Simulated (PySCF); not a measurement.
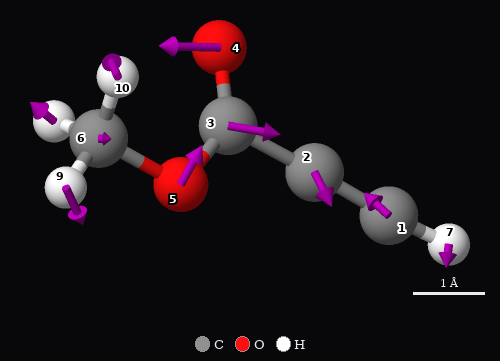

A relaxation of C4H4O2. The starting structure is drawn; purple arrows show the displacements, 10 times their true length. The two geometries are superimposed by the best rigid fit.

A ball-and-stick model, seen at a tilt.

The start comes from MMFF94s. Its atoms were then displaced at random by about 0.03 Å.

The calculation used PBE0-D3(BJ)/def2-SVP geometry optimisation, gas phase in PySCF 2.14.0, density-fitted response routines. 

### Describe the change and its energy.

An O atom moves most after the best rigid fit: 0.10 Å. Largest moves by element: O 0.10 Å, C 0.08 Å, H 0.07 Å. Near-neighbour distances that change, for instance: C–C 1.284 → 1.210 Å, C–H 1.031 → 1.075 Å, C–C 1.484 → 1.453 Å, C–O 1.175 → 1.202 Å. Among the angles between lasting bonds that change: O–C–O 136.0° → 124.6°, C–C–O 114.2° → 124.2°, H–C–H 103.9° → 110.4°. After 8 geometry steps the energy has fallen by 67.8 kJ/mol.

Run time: the PBE0-D3(BJ)/def2-SVP geometry optimisation behind this (10 atoms in its input) took 28 s of wall time on one thread of AMD EPYC 7B13, with a peak memory of 0.41 GiB. The host was shared, so the time is rough.
